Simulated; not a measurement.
# LuSb: how the settings move a single-point run

Question: which choices in the input matter for LuSb? The cell is built on a prototype (CsCl type) and needn't be the phase found in nature.

Method: reference: DFT, HSE06, plane waves, PAW.

6 further runs of the same task are left out: 6 that didn't finish.

**1. The structure to begin with**

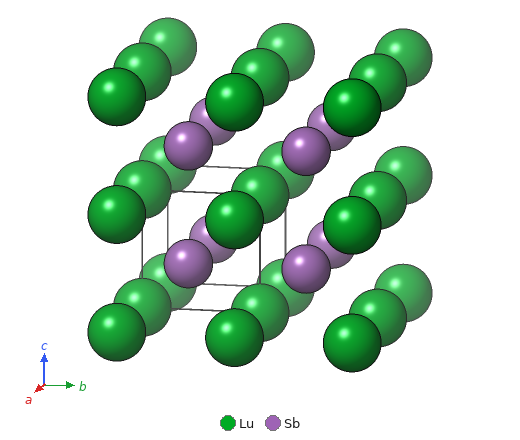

The starting structure, seen slightly off an axis (lutetium green, antimony purple). 2×2×2 cells are drawn. Atoms on the faces are drawn again on the opposite ones.

Coordinates:

```cif
data_structure
_symmetry_space_group_name_H-M 'Pm-3m'
_symmetry_Int_Tables_number 221
_cell_length_a 3.7312
_cell_length_b 3.7312
_cell_length_c 3.7312
_cell_angle_alpha 90.000
_cell_angle_beta 90.000
_cell_angle_gamma 90.000
_cell_volume 51.94
loop_
_atom_site_label
_atom_site_type_symbol
_atom_site_symmetry_multiplicity
_atom_site_Wyckoff_symbol
_atom_site_fract_x
_atom_site_fract_y
_atom_site_fract_z
_atom_site_occupancy
Lu1 Lu 1 a 0.00000 0.00000 0.00000 1
Sb1 Sb 1 b 0.50000 0.50000 0.50000 1
```

**2. Baseline**

File input.yaml:

```yaml
crystal:
  lattice:
    - [3.7311542711, 0.0, 0.0]
    - [0.0, 3.7311542711, 0.0]
    - [0.0, 0.0, 3.7311542711]
  atoms:
    - { symbol: Lu, position: [0.0, 0.0, 0.0] }
    - { symbol: Sb, position: [0.5, 0.5, 0.5] }
kpoints:
  mp_grid: { grid: [4, 4, 4] }
hamiltonian:
  xc: hse06
scf:
  occupations: { method: fermi_dirac, width: 0.02 }
  n_extra_bands: 4
output:
  forces: true
  stress: true
  eigenvalues: true
```

On the command line:

```sh
> dft run input.yaml --threads 4 --pin off --max-ram 3686MiB --backend cpu --events-out ev --progress --plain --runs-dir out
```

Standard output (excerpt; [...] marks lines left out):

```text
Warning: output.stress: scf.convergence.dr2_threshold = 1e-7 eV (the SCF's general default) is looser than the 2e-10 eV advised for a printed stress (1e-10 eV for each atom of the cell: 2). What an SCF threshold leaves in a stress goes as its square root, and in the free energy as the [...]
Warning: output.stress: scf.exx.energy_threshold = 1e-6 eV is looser than the 2e-8 eV advised for a stress under a hybrid functional (1e-8 eV for each atom of the cell: 2). Every SCF of the exchange loop can meet its threshold on dr2 while the loop round them stops early: no threshold on [...]
Warning: RAYON_NUM_THREADS=4 ignored (pool sized by the plan → 4); use --threads N
scf.n_extra_bands = 4 over 20 filled bands (N_el = 40.0): the run solves 24 bands
[...]
Pseudopotentials: kind: paw
Pseudopotential: Lu, paw, valence charge 25, recommended cutoff 420 eV (normal), Lu.paw
Pseudopotential: Sb, paw, valence charge 15, recommended cutoff 420 eV (normal), Sb.paw
Functional definition: HSE06
[...]
Crystal: 2 atoms, lattice volume = 51.943 Å³
Basis set: ecut = 420 eV, 1021 PW (Γ), exchange–correlation on 50×50×50 points (8 copies of the dense FFT grid, shifted against one another)
Bands: 24, of which v1, the nominal top of the filled ones, is band 20 counted from 1 (19 counted from 0)
Symmetry: 48 space group operations
Space group: Pm-3m (ITA 221), of the structure as read, at distance tolerance 3.7e-5 Å
k-points: 10 of 64
[...]
SCF iter   1: F=—  HF=-21218.090683 eV  |F-HF|=—  |Δ(HF+E_count)|=         —  Δρ=3.38e-3  dr2=8.09e-3  ethr=1.77e-3  ⟨swp⟩=6.7  Hψ=990  notcnv=0
[...]
Frozen-core exchange: fock
[...]
SCF 2 stopped early in 6 iterations: F = -21222.269796 eV  dr2 = 2.35e-5
hybrid outer 1: dexx = +3.673e-2 eV, tail = 1.02e-3 eV
[...]
Frozen-core exchange: fock
[...]
hybrid outer 2: dexx = +1.263e-5 eV, tail = 4.87e-7 eV, Δε = 1.12e-2 eV (about 7.23e-4 eV left of the loop's levels)
[...]
Frozen-core exchange: fock
[...]
SCF iter   2: F=-21222.268482 eV  HF=-21222.268482 eV  |F-HF|=5.93e-9  |Δ(HF+E_count)|=   6.13e-9  Δρ=3.54e-6  dr2=8.62e-9  ethr=1.54e-10  ⟨swp⟩=4.1  Hψ=632  notcnv=0
[...]
hybrid outer 3: dexx = +2.364e-8 eV, tail = 2.33e-8 eV, Δε = 4.44e-4 eV (about 2.15e-4 eV left of the loop's levels), ΔF = 3.79e-29 eV/Å (tail inf)
hybrid SCF converged: 3 outer / 14 inner (+8 warm-up), last move |dexx| = 2.36e-8 eV, tail = 2.33e-8 eV
Stability not checked: this state was not tested for a lower state beside it, because the functional holds exact exchange (a hybrid, or Hartree-Fock), whose exchange loop this test does not read (fock_operator; see scf.lower_state_search)
Free energy (F): -21222.268482 eV
Frozen-core exchange: fock
[...]
E sigma→0 (E₀):  -21222.265396 eV
Entropy (-TS):   -0.006172 eV (-3.086 meV/atom)
Fermi energy:    14.041449 eV
[...]
--- Forces (eV/Å), atoms counted from 1 ---
  atom   1  Lu    -0.00000000     0.00000000     0.00000000
  atom   2  Sb     0.00000000    -0.00000000     0.00000000
[...]
--- Stress (GPa, compression-positive) ---
        1.437398      -0.000000       0.000000
        0.000000       1.437398       0.000000
        0.000000       0.000000       1.437398
  P = ⅓ Tr σ = 1.4374 GPa (14.374 kbar)
--- Band table (eV; the first three rows and the last of 10) ---
  k-point 0: bands = ["-46.1088", "-16.7620", "-16.7620", "-16.7481", "-16.7481", "-16.7481", "-15.3966", "-15.3966", "-15.3966", "1.5687", "5.3574", "5.3574", "5.3574", "5.3597", "5.3597", "5.3597", "5.3774", "13.6714", "13.6714", "14.2227", "14.2227", "14.2227", "17.1404", "18.2204"]
[...]
```

It took 57 s on 4 threads of an x86-64 CPU, shared host; peak memory 0.91 GiB.

**3. Changing settings: exchange pbe, correlation pbe, coeff 0.75, omega 0.2078**

Changes to input.yaml since step 2:

```diff
@@ -11,3 +11,6 @@
 hamiltonian:
-  xc: hse06
+  xc:
+    exchange: pbe
+    correlation: pbe
+    exx: { coeff: 0.75, omega: 0.2078 }
 scf:
```

On the command line:

```sh
> dft run input.yaml --threads 4 --pin off --max-ram 3686MiB --backend cpu --events-out ev --progress --plain --runs-dir out
```

Standard output (excerpt; [...] marks lines left out):

```text
Warning: output.stress: scf.convergence.dr2_threshold = 1e-7 eV (the SCF's general default) is looser than the 2e-10 eV advised for a printed stress (1e-10 eV for each atom of the cell: 2). What an SCF threshold leaves in a stress goes as its square root, and in the free energy as the [...]
Warning: output.stress: scf.exx.energy_threshold = 1e-6 eV is looser than the 2e-8 eV advised for a stress under a hybrid functional (1e-8 eV for each atom of the cell: 2). Every SCF of the exchange loop can meet its threshold on dr2 while the loop round them stops early: no threshold on [...]
Warning: RAYON_NUM_THREADS=4 ignored (pool sized by the plan → 4); use --threads N
scf.n_extra_bands = 4 over 20 filled bands (N_el = 40.0): the run solves 24 bands
[...]
[... 3 set-up lines as earlier in the session ...]
Functional definition: unnamed
[...]
Crystal: 2 atoms, lattice volume = 51.943 Å³
Basis set: ecut = 420 eV, 1021 PW (Γ), exchange–correlation on 50×50×50 points (8 copies of the dense FFT grid, shifted against one another)
[...]
hybrid outer 4: dexx = +9.897e-5 eV, tail = 4.01e-6 eV, Δε = 3.97e-2 eV (about 5.67e-3 eV left of the loop's levels)
[...]
Frozen-core exchange: fock
[...]
SCF iter   5: F=-21231.634888 eV  HF=-21231.634888 eV  |F-HF|=4.31e-9  |Δ(HF+E_count)|=   9.20e-8  Δρ=2.06e-6  dr2=1.24e-8  ethr=1.00e-12  ⟨swp⟩=5.0  Hψ=815  notcnv=0
[...]
hybrid outer 5: dexx = +8.503e-7 eV, tail = 4.29e-8 eV, Δε = 1.14e-3 eV (about 1.77e-4 eV left of the loop's levels)
hybrid SCF converged: 5 outer / 28 inner (+9 warm-up), last move |dexx| = 8.50e-7 eV, tail = 4.29e-8 eV
Stability not checked: this state was not tested for a lower state beside it, because the functional holds exact exchange (a hybrid, or Hartree-Fock), whose exchange loop this test does not read (fock_operator; see scf.lower_state_search)
Free energy (F): -21231.634888 eV
Frozen-core exchange: fock
[...]
E sigma→0 (E₀):  -21231.634888 eV
Fermi energy:    14.024683 eV
[...]
--- Forces (eV/Å), atoms counted from 1 ---
  atom   1  Lu    -0.00000000    -0.00000000    -0.00000000
  atom   2  Sb     0.00000000    -0.00000000     0.00000000
[...]
--- Stress (GPa, compression-positive) ---
        1.354687      -0.000000       0.000000
       -0.000000       1.354687       0.000000
        0.000000       0.000000       1.354687
  P = ⅓ Tr σ = 1.3547 GPa (13.547 kbar)
--- Band table (eV; the first three rows and the last of 10) ---
[... band rows left out ...]
[...]
```

It took 54 s on 4 threads of an x86-64 CPU, shared host; peak memory 0.91 GiB.

Total energies don't compare across a change of functional; a gap of 0.68 eV opens on the mesh.

**4. Changed: exchange pbe, correlation pbe, coeff 0.3, omega 0.3**

Changes to input.yaml since step 2:

```diff
@@ -11,3 +11,3 @@
 hamiltonian:
-  xc: hse06
+  xc: { exchange: pbe, correlation: pbe, exx: { coeff: 0.3, omega: 0.3 } }
 scf:
```

On the command line:

```sh
> dft run input.yaml --threads 4 --pin off --max-ram 3686MiB --backend cpu --events-out ev --progress --plain --runs-dir out
```

Standard output (excerpt; [...] marks lines left out):

```text
Warning: output.stress: scf.convergence.dr2_threshold = 1e-7 eV (the SCF's general default) is looser than the 2e-10 eV advised for a printed stress (1e-10 eV for each atom of the cell: 2). What an SCF threshold leaves in a stress goes as its square root, and in the free energy as the [...]
Warning: output.stress: scf.exx.energy_threshold = 1e-6 eV is looser than the 2e-8 eV advised for a stress under a hybrid functional (1e-8 eV for each atom of the cell: 2). Every SCF of the exchange loop can meet its threshold on dr2 while the loop round them stops early: no threshold on [...]
Warning: RAYON_NUM_THREADS=4 ignored (pool sized by the plan → 4); use --threads N
scf.n_extra_bands = 4 over 20 filled bands (N_el = 40.0): the run solves 24 bands
[...]
[... 4 set-up lines as earlier in the session ...]
[...]
Crystal: 2 atoms, lattice volume = 51.943 Å³
Basis set: ecut = 420 eV, 1021 PW (Γ), exchange–correlation on 50×50×50 points (8 copies of the dense FFT grid, shifted against one another)
[...]
Frozen-core exchange: fock
[...]
SCF iter   5: F=-21223.122294 eV  HF=-21223.122294 eV  |F-HF|=3.30e-9  |Δ(HF+E_count)|=   2.00e-9  Δρ=1.65e-6  dr2=9.79e-10  ethr=1.99e-10  ⟨swp⟩=3.3  Hψ=482  notcnv=0
[...]
hybrid outer 3: dexx = +2.243e-7 eV, tail = 2.14e-8 eV, Δε = 6.99e-4 eV (about 2.26e-4 eV left of the loop's levels), ΔF = 3.47e-29 eV/Å (tail 5.79e-29)
hybrid SCF converged: 3 outer / 21 inner (+8 warm-up), last move |dexx| = 2.24e-7 eV, tail = 2.14e-8 eV
Stability not checked: this state was not tested for a lower state beside it, because the functional holds exact exchange (a hybrid, or Hartree-Fock), whose exchange loop this test does not read (fock_operator; see scf.lower_state_search)
Free energy (F): -21223.122294 eV
Frozen-core exchange: fock
[...]
E sigma→0 (E₀):  -21223.118592 eV
Entropy (-TS):   -0.007403 eV (-3.701 meV/atom)
Fermi energy:    14.063778 eV
[...]
--- Forces (eV/Å), atoms counted from 1 ---
  atom   1  Lu    -0.00000000     0.00000000     0.00000000
  atom   2  Sb     0.00000000     0.00000000     0.00000000
[...]
--- Stress (GPa, compression-positive) ---
        1.403935       0.000000       0.000000
        0.000000       1.403935       0.000000
        0.000000       0.000000       1.403935
  P = ⅓ Tr σ = 1.4039 GPa (14.039 kbar)
--- Band table (eV; the first three rows and the last of 10) ---
[... band rows left out ...]
[...]
```

It took 35 s on 4 threads of an x86-64 CPU, shared host; peak memory 0.92 GiB.

Total energies don't compare across a change of functional; pressure, gap, moments and forces, where computed, barely move. Cost: 29 SCF cycles against 22, 35 s against 57 s.

**5. Changing settings: exchange pbe, correlation pbe, coeff 0.1**

Changes to input.yaml since step 2:

```diff
@@ -11,3 +11,3 @@
 hamiltonian:
-  xc: hse06
+  xc: { exchange: pbe, correlation: pbe, exx: { coeff: 0.1 } }
 scf:
```

On the command line:

```sh
> dft run input.yaml --threads 4 --pin off --max-ram 3686MiB --backend cpu --events-out ev --progress --plain --runs-dir out
```

Standard output (excerpt; [...] marks lines left out):

```text
Warning: output.stress: scf.convergence.dr2_threshold = 1e-7 eV (the SCF's general default) is looser than the 2e-10 eV advised for a printed stress (1e-10 eV for each atom of the cell: 2). What an SCF threshold leaves in a stress goes as its square root, and in the free energy as the [...]
Warning: output.stress: scf.exx.energy_threshold = 1e-6 eV is looser than the 2e-8 eV advised for a stress under a hybrid functional (1e-8 eV for each atom of the cell: 2). Every SCF of the exchange loop can meet its threshold on dr2 while the loop round them stops early: no threshold on [...]
Warning: RAYON_NUM_THREADS=4 ignored (pool sized by the plan → 4); use --threads N
scf.n_extra_bands = 4 over 20 filled bands (N_el = 40.0): the run solves 24 bands
[...]
[... 4 set-up lines as earlier in the session ...]
[...]
Crystal: 2 atoms, lattice volume = 51.943 Å³
Basis set: ecut = 420 eV, 1021 PW (Γ), exchange–correlation on 50×50×50 points (8 copies of the dense FFT grid, shifted against one another)
[...]
hybrid outer 1: dexx = +2.346e-3 eV, tail = 1.19e-5 eV
Frozen-core exchange: fock
[...]
SCF iter   5: F=-21218.479658 eV  HF=-21218.479658 eV  |F-HF|=1.11e-9  |Δ(HF+E_count)|=   1.03e-8  Δρ=7.80e-7  dr2=1.22e-9  ethr=1.24e-12  ⟨swp⟩=5.8  Hψ=883  notcnv=0
[...]
hybrid outer 2: dexx = +7.362e-8 eV, tail = 5.92e-9 eV, Δε = 2.18e-3 eV (about 1.11e-4 eV left of the loop's levels)
hybrid SCF converged: 2 outer / 12 inner (+7 warm-up), last move |dexx| = 7.36e-8 eV, tail = 5.92e-9 eV
Stability not checked: this state was not tested for a lower state beside it, because the functional holds exact exchange (a hybrid, or Hartree-Fock), whose exchange loop this test does not read (fock_operator; see scf.lower_state_search)
Free energy (F): -21218.479658 eV
Frozen-core exchange: fock
[...]
E sigma→0 (E₀):  -21218.478582 eV
Entropy (-TS):   -0.002153 eV (-1.077 meV/atom)
Fermi energy:    14.105525 eV
[...]
--- Forces (eV/Å), atoms counted from 1 ---
  atom   1  Lu    -0.00000000     0.00000000     0.00000000
  atom   2  Sb     0.00000000     0.00000000     0.00000000
[...]
--- Stress (GPa, compression-positive) ---
        0.430669       0.000000       0.000000
        0.000000       0.430669       0.000000
        0.000000       0.000000       0.430669
  P = ⅓ Tr σ = 0.4307 GPa (4.307 kbar)
--- Band table (eV; the first three rows and the last of 10) ---
[... band rows left out ...]
[...]
```

Wall time 39 s (4 threads of an x86-64 CPU, shared host); peak memory 0.91 GiB.

A change of functional puts the total energy on another scale; the pressure goes from 1.4 to 0.4 GPa. At this fixed cell a lower pressure means that this functional prefers a smaller volume than the reference. Cost: 19 SCF cycles against 22, 39 s against 57 s.

**6. Changed: exchange pbe, correlation pbe, coeff 1.0, omega 0.3**

Changes to input.yaml since step 2:

```diff
@@ -11,3 +11,3 @@
 hamiltonian:
-  xc: hse06
+  xc: { exchange: pbe, correlation: pbe, exx: { coeff: 1.0, omega: 0.3 } }
 scf:
```

On the command line:

```sh
> dft run input.yaml --threads 4 --pin off --max-ram 3686MiB --backend cpu --events-out ev --progress --plain --runs-dir out
```

Standard output (excerpt; [...] marks lines left out):

```text
Warning: output.stress: scf.convergence.dr2_threshold = 1e-7 eV (the SCF's general default) is looser than the 2e-10 eV advised for a printed stress (1e-10 eV for each atom of the cell: 2). What an SCF threshold leaves in a stress goes as its square root, and in the free energy as the [...]
Warning: output.stress: scf.exx.energy_threshold = 1e-6 eV is looser than the 2e-8 eV advised for a stress under a hybrid functional (1e-8 eV for each atom of the cell: 2). Every SCF of the exchange loop can meet its threshold on dr2 while the loop round them stops early: no threshold on [...]
Warning: RAYON_NUM_THREADS=4 ignored (pool sized by the plan → 4); use --threads N
scf.n_extra_bands = 4 over 20 filled bands (N_el = 40.0): the run solves 24 bands
[...]
[... 4 set-up lines as earlier in the session ...]
[...]
Crystal: 2 atoms, lattice volume = 51.943 Å³
Basis set: ecut = 420 eV, 1021 PW (Γ), exchange–correlation on 50×50×50 points (8 copies of the dense FFT grid, shifted against one another)
[...]
Frozen-core exchange: fock
[...]
SCF iter   2: F=-21236.416837 eV  HF=-21236.416837 eV  |F-HF|=3.57e-10  |Δ(HF+E_count)|=   3.76e-9  Δρ=1.12e-6  dr2=1.04e-9  ethr=1.03e-12 (applied; sched 1.00e-12)  ⟨swp⟩=4.8  Hψ=788  notcnv=0
[...]
hybrid outer 6: dexx = +1.163e-8 eV, tail = 3.27e-9 eV, Δε = 2.24e-4 eV (about 7.88e-5 eV left of the loop's levels), ΔF = 1.74e-29 eV/Å (tail 2.77e-29)
hybrid SCF converged: 6 outer / 30 inner (+8 warm-up), last move |dexx| = 1.16e-8 eV, tail = 3.27e-9 eV
Stability not checked: this state was not tested for a lower state beside it, because the functional holds exact exchange (a hybrid, or Hartree-Fock), whose exchange loop this test does not read (fock_operator; see scf.lower_state_search)
Free energy (F): -21236.416837 eV
Frozen-core exchange: fock
[...]
E sigma→0 (E₀):  -21236.416837 eV
Entropy (-TS):   -0.000000 eV (-0.000 meV/atom)
Fermi energy:    14.054645 eV
[...]
--- Forces (eV/Å), atoms counted from 1 ---
  atom   1  Lu    -0.00000000     0.00000000     0.00000000
  atom   2  Sb    -0.00000000     0.00000000    -0.00000000
[...]
--- Stress (GPa, compression-positive) ---
        1.549927      -0.000000       0.000000
       -0.000000       1.549927      -0.000000
        0.000000      -0.000000       1.549927
  P = ⅓ Tr σ = 1.5499 GPa (15.499 kbar)
--- Band table (eV; the first three rows and the last of 10) ---
[... band rows left out ...]
[...]
```

It took 48 s on 4 threads of an x86-64 CPU, shared host; peak memory 0.92 GiB.

Total energies don't compare across a change of functional; a gap of 0.62 eV opens on the mesh.

**7. Variant: ecutwfc 250**

Changes to input.yaml since step 2:

```diff
@@ -19 +19,3 @@
   eigenvalues: true
+basis:
+  ecutwfc: 250
```

On the command line:

```sh
> dft run input.yaml --threads 4 --pin off --max-ram 3686MiB --backend cpu --events-out ev --progress --plain --runs-dir out
```

Standard output (excerpt; [...] marks lines left out):

```text
Warning: basis.ecutwfc = 250 eV is below the records' recommended 420 eV, and the density's cutoff is lower with it unless basis.ecutrho_ratio is high enough to keep the records' density cutoff: compare with a run at a higher cutoff
Warning: output.stress: scf.convergence.dr2_threshold = 1e-7 eV (the SCF's general default) is looser than the 2e-10 eV advised for a printed stress (1e-10 eV for each atom of the cell: 2). What an SCF threshold leaves in a stress goes as its square root, and in the free energy as the [...]
Warning: output.stress: scf.exx.energy_threshold = 1e-6 eV is looser than the 2e-8 eV advised for a stress under a hybrid functional (1e-8 eV for each atom of the cell: 2). Every SCF of the exchange loop can meet its threshold on dr2 while the loop round them stops early: no threshold on [...]
Warning: RAYON_NUM_THREADS=4 ignored (pool sized by the plan → 4); use --threads N
scf.n_extra_bands = 4 over 20 filled bands (N_el = 40.0): the run solves 24 bands
[...]
[... 4 set-up lines as earlier in the session ...]
[...]
Crystal: 2 atoms, lattice volume = 51.943 Å³
[...]
hybrid outer 1: dexx = +3.356e-2 eV, tail = 1.01e-3 eV
[...]
Frozen-core exchange: fock
[...]
hybrid outer 2: dexx = +7.290e-6 eV, tail = 6.80e-7 eV, Δε = 1.40e-2 eV (about 9.55e-4 eV left of the loop's levels)
[...]
Frozen-core exchange: fock
[...]
SCF iter   2: F=-21220.204420 eV  HF=-21220.204420 eV  |F-HF|=4.54e-9  |Δ(HF+E_count)|=   3.30e-8  Δρ=4.97e-6  dr2=1.29e-8  ethr=3.66e-11  ⟨swp⟩=3.8  Hψ=553  notcnv=0
[...]
hybrid outer 3: dexx = +4.701e-8 eV, tail = 2.84e-8 eV, Δε = 5.79e-4 eV (about 1.89e-4 eV left of the loop's levels), ΔF = 2.52e-29 eV/Å (tail inf)
hybrid SCF converged: 3 outer / 14 inner (+8 warm-up), last move |dexx| = 4.70e-8 eV, tail = 2.84e-8 eV
Stability not checked: this state was not tested for a lower state beside it, because the functional holds exact exchange (a hybrid, or Hartree-Fock), whose exchange loop this test does not read (fock_operator; see scf.lower_state_search)
Free energy (F): -21220.204420 eV
Frozen-core exchange: fock
[...]
E sigma→0 (E₀):  -21220.201436 eV
Entropy (-TS):   -0.005968 eV (-2.984 meV/atom)
Fermi energy:    14.045800 eV
[...]
--- Forces (eV/Å), atoms counted from 1 ---
  atom   1  Lu    -0.00000000     0.00000000     0.00000000
  atom   2  Sb     0.00000000    -0.00000000     0.00000000
[...]
--- Stress (GPa, compression-positive) ---
        1.352411      -0.000000       0.000000
        0.000000       1.352411       0.000000
        0.000000       0.000000       1.352411
  P = ⅓ Tr σ = 1.3524 GPa (13.524 kbar)
--- Band table (eV; the first three rows and the last of 10) ---
[... band rows left out ...]
[...]
```

Run time: 24 s. Hardware: 4 threads of an x86-64 CPU, shared host; peak memory 0.63 GiB.

Changing the cutoff moves the energy by +1.03 eV/atom. The lower cutoff gives the higher energy: the smaller basis describes the state less well. The log warns that the cutoff is under what these potentials recommend, so the shift is basis error. Cost: 24 s against 57 s.

**8. Comparison**

| run | ending | energy change | pressure (GPa) | gap (eV) | force (eV/Å) | cycles | time |
| --- | --- | --- | --- | --- | --- | --- | --- |
| reference | converged | 0 | 1.4 | 0.00 | 0.00 | 22 | 57 s |
| 1: exchange pbe, correlation pbe, coeff 0.75, omega 0.2078 | converged | not comparable | 1.4 | 0.68 | 0.00 | 37 | 54 s |
| 2: exchange pbe, correlation pbe, coeff 0.3, omega 0.3 | converged | not comparable | 1.4 | 0.00 | 0.00 | 29 | 35 s |
| 3: exchange pbe, correlation pbe, coeff 0.1 | converged | not comparable | 0.4 | 0.00 | 0.00 | 19 | 39 s |
| 4: exchange pbe, correlation pbe, coeff 1.0, omega 0.3 | converged | not comparable | 1.5 | 0.62 | 0.00 | 38 | 48 s |
| 5: ecutwfc 250 | converged | +1.03 eV/atom | 1.4 | 0.00 | 0.00 | 22 | 24 s |

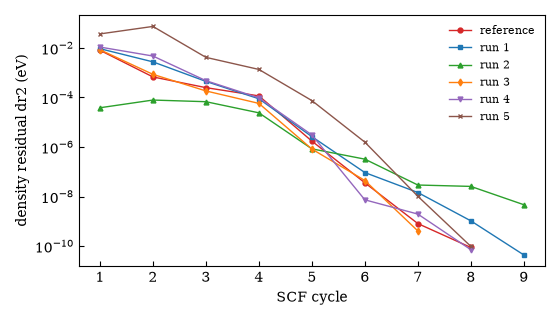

Residual by cycle in the longest SCF loop of each run; runs are numbered as in the table.

«ecutwfc 250» moves the energy by +1.03 eV/atom. Run 5 ran under the cutoff that the potentials recommend, as the log warns, so basis error is mixed into its values, and swamps them where the cutoff is far short. Of the variants the dearest is «exchange pbe, correlation pbe, coeff 0.75, omega 0.2078» (54 s), the cheapest «ecutwfc 250» (24 s), on a shared host.
